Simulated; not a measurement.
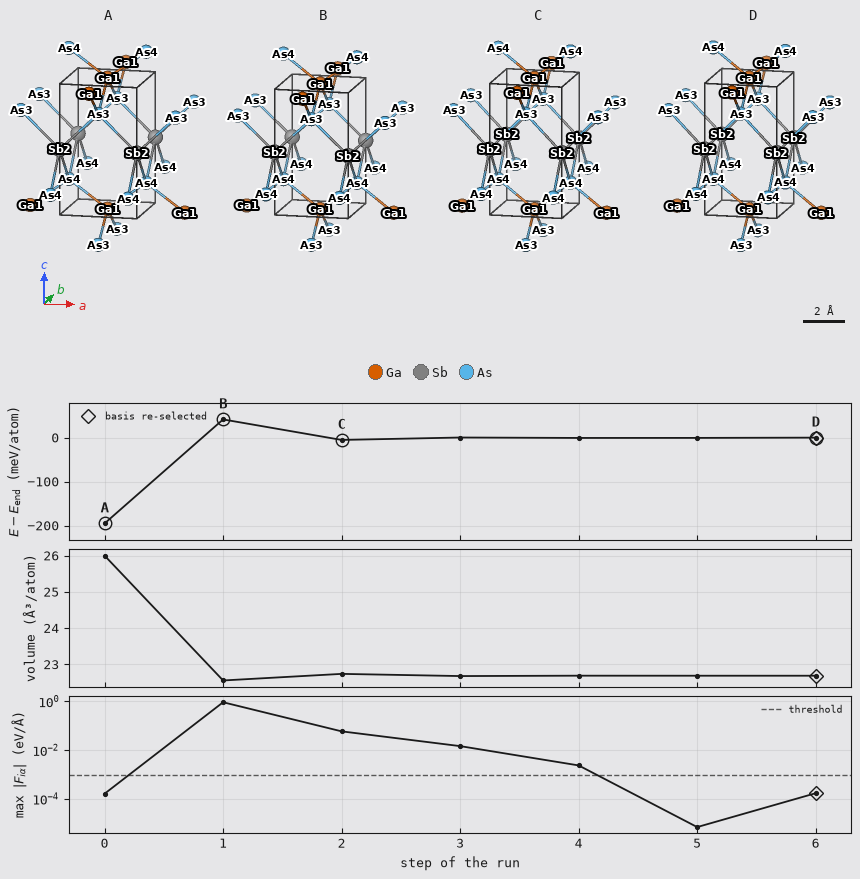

Frames of a relaxation of a crystal of GaSbAs2 (a generated structure, set up in P-4m2), marked on the history of the run. A ball-and-stick model of the cell of the calculation, seen slightly off an axis.

Case: relaxed at 15 GPa.

Theory: DFT PBE, scalar-relativistic, plane waves, PAW.

Input file:
```yaml
crystal:
  lattice:
    - [3.952377357, 0.0, 0.0]
    - [0.0, 3.952377357, 0.0]
    - [0.0, 0.0, 6.657390329]
  atoms:
    - { symbol: Ga, position: [0.5, 0.5, 0.0] }
    - { symbol: Sb, position: [0.0, 0.0, 0.5] }
    - { symbol: As, position: [0.5, 0.0, 0.7861926005] }
    - { symbol: As, position: [0.0, 0.5, 0.2138073995] }
basis:
  ecutwfc: 420
kpoints:
  mp_grid: { grid: [10, 10, 6] }
hamiltonian:
  xc: pbe
scf:
  occupations: { method: fermi_dirac, width: 0.15 }
output:
  forces: true
  stress: true
  eigenvalues: true
relax:
  adjacent_minimum: "off"
  f_tol: 0.001
  max_steps: 60
  cell: { stress_tol: 0.02, p_target: 15.0 }
```

Command:
```bash
dft run input.yaml --threads 2 --pin off --max-ram 6144MiB --backend cpu --events-out ev --progress --plain --runs-dir out
```

Q: What happens along the run?

A: The energy rises by 195 meV per atom in 5 accepted moves (6 points after the start). With the target pressure of 15 GPa, the enthalpy E + pV changes by −115 meV per atom. Largest force component: 0.00016 eV/Å at the start, 0.00017 eV/Å at the end. The pressure goes from 5.00 to 14.99 GPa. The SCF was repeated once at an unchanged geometry on a basis and grid sized afresh for the cell, which shifted the energy by 0.6 meV per atom at most. The largest moves relative to the cell, 0.019 Å, are those of As3 and As4. As4 goes along +c. Ga and Sb stay in place. Cell: a = b 3.952 → 3.684 Å (−6.8 %), c 6.657 → 6.686 Å (+0.4 %). Volume −12.7 %. Among the contacts that change: Sb2–As3 2.745 → 2.642 Å, Ga1–As3 2.435 → 2.344 Å. Bond angles that change, for instance: Ga1–As4–Ga1 108.5° → 103.6°, As3–Ga1–As3 108.5° → 103.6°, As3–Sb2–As3 92.1° → 88.4°. The space group stays P-4m2 (No. 115). From step 0 to 1: As atoms move most (0.06 Å), volume −13.2 %, energy +237 meV per atom. From step 1 to 2: As atoms move most (0.05 Å), volume +0.8 %, energy −46.7 meV per atom. From step 2 to 6: volume −0.2 %, energy +5.2 meV per atom.

```csv
step,"E − E(0), meV/atom","largest force component, eV/Å","pressure, GPa","volume, Å³/atom",note
0,0.00,0.0002,5.00,25.999,
1,236.67,0.9287,17.37,22.557,
2,189.99,0.0594,14.86,22.739,
3,195.52,0.0147,15.05,22.678,
4,194.53,0.0024,15.00,22.689,
5,194.63,0.0000,15.00,22.688,
6,195.24,0.0002,14.99,22.688,"same geometry, new basis"
```

Timing: the PBE cell relaxation behind this (4 atoms in its input) took 72 s of wall time on 2 threads of Intel Xeon Platinum 8488C (Sapphire Rapids), with a peak memory of 0.6 GiB. The host was shared, and the program was a development build.
